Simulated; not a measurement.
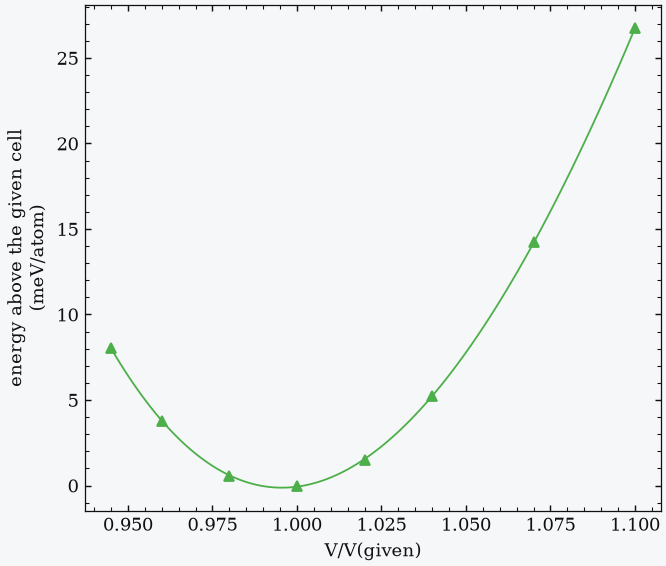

Plotted: energy above the given cell against V/V(given).

How it was computed, with an electronic-structure code: plane-wave density functional theory, PAW datasets, Gaussian smearing 0.05 eV: equation of state, the given cell scaled in volume with shape and atoms relaxed at each volume (as far as symmetry leaves them free); third-order Birch-Murnaghan fit. Level: PBE, no spin polarisation.

For which of these solids was it computed?
A. RaF₂, Pnnm (No. 58), 26.9 Å³/atom
B. FrBr, F-43m (No. 216), 72.9 Å³/atom
C. AcSi₂, I4/mmm (No. 139), 23.0 Å³/atom

A, RaF₂: energy above the given cell from 0.00 meV/atom to 26.74 meV/atom, V0 26.73 Å³/atom, B0 34.7 GPa. The others give: FrBr, energy above the given cell from 0.00 meV/atom to 12.46 meV/atom, V0 72.97 Å³/atom, B0 6.65 GPa; AcSi₂, energy above the given cell from 0.00 meV/atom to 40.29 meV/atom, V0 22.99 Å³/atom, B0 66.7 GPa.

For FrBr, limits of the calculation: the potential is rough where the density is thin (voids or gaps).

Timing: 24 of the runs behind this (inputs of 2 to 6 atoms) took 5.6 s to 2 min of wall time each (median 30 s), on 2 to 4 threads of Arm Neoverse V2 (where recorded). Some hosts were shared, so the times are rough. The program was a development build.
